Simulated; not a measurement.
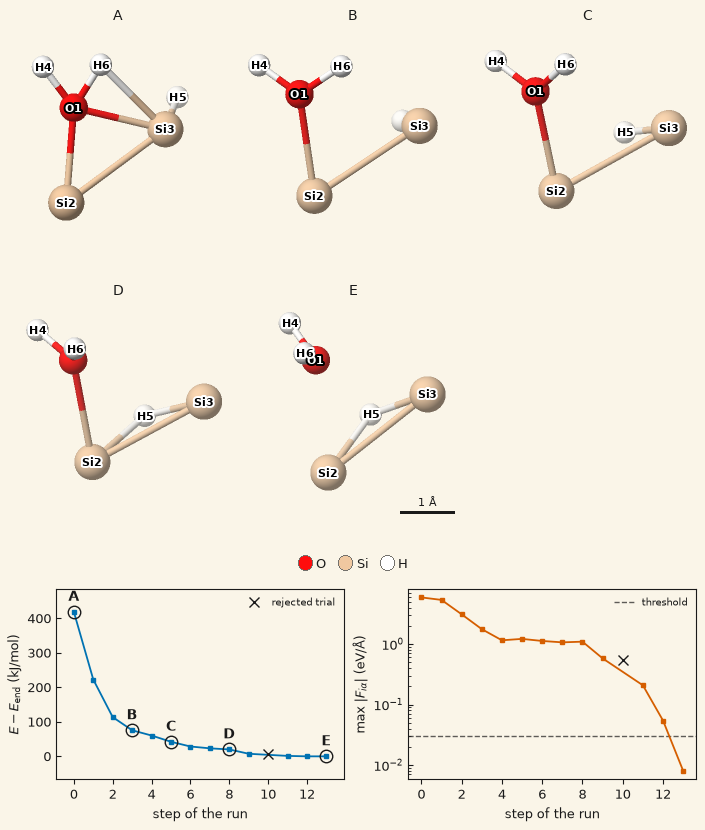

Frames of a relaxation of Si2H3O (charge +1), marked on the history of the run. Style: ball-and-stick. Shown at a tilt.

It is one of the separated reactants of a reaction.

Theory: RKS PBE-D4/def2-SVP.

Input
```yaml
crystal:
  periodic: [false, false, false]
  atoms:
    - {symbol: O, position_ang: [-0.690847, -0.628336, -0.248395]}
    - {symbol: Si, position_ang: [0.263816, -1.740718, 0.759368]}
    - {symbol: Si, position_ang: [0.631176, 0.513163, 0.247381]}
    - {symbol: H, position_ang: [-1.503775, -0.660879, -0.777838]}
    - {symbol: H, position_ang: [1.316546, 0.921853, -0.993309]}
    - {symbol: H, position_ang: [-1.061575, 0.253337, -0.409994]}
basis:
  gaussian: {orbitals: def2-SVP}
total_charge: 1
hamiltonian: {xc: pbe, dispersion: d4}
relax: {f_tol: 0.03, max_steps: 250}
```

Command:
```bash
dft run in.yaml --threads 2 --pin off --events-out ev --progress --plain --max-ram 4352MiB
```

What happens along the run?

Answer. Over 12 accepted moves (13 points after the start) the energy falls by 418.9 kJ/mol. Largest force component: 5.9 eV/Å at the start, 0.008 eV/Å at the end. The line search rejected the trial step at point 10 of the run. The atom that moves furthest after the best rigid fit is H5 (1.11 Å). Largest moves by element: H 1.11 Å, Si 0.79 Å, O 0.46 Å. Among the contacts that change: Si2–H5 3.357 → 1.732 Å, Si3–H6 1.834 → 2.857 Å, O1–Si2 1.779 → 2.248 Å, O1–Si3 1.816 → 2.251 Å. Bond angles that change, for instance: Si2–Si3–H5 121.6° → 46.9°, H4–O1–H6 67.6° → 107.7°. Cost: 19 s on 2 threads of Intel Xeon Platinum 8259CL @ 2.50GHz, with other jobs on the host. From step 0 to 3: H5 moves most (0.50 Å), energy −343.3 kJ/mol. From step 3 to 5: H6 moves most (0.34 Å), energy −33.3 kJ/mol. From step 5 to 8: H6 moves most (0.47 Å), energy −22.2 kJ/mol. From step 8 to 13: Si and H atoms move most (0.30 Å), energy −20.0 kJ/mol.

| step | E − E(0), kJ/mol | largest force component, eV/Å | note |
| --- | --- | --- | --- |
| 0 | 0.00 | 5.8986 |  |
| 1 | -196.20 | 5.3647 |  |
| 2 | -305.13 | 3.1021 |  |
| 3 | -343.28 | 1.7634 |  |
| 4 | -358.48 | 1.1544 |  |
| 5 | -376.63 | 1.2176 |  |
| 6 | -390.31 | 1.1250 |  |
| 7 | -395.63 | 1.0674 |  |
| 8 | -398.84 | 1.0952 |  |
| 9 | -411.37 | 0.5803 |  |
| 10 | -411.09 | 0.5494 | rejected |
| 11 | -417.54 | 0.2083 |  |
| 12 | -418.85 | 0.0545 |  |
| 13 | -418.87 | 0.0080 |  |
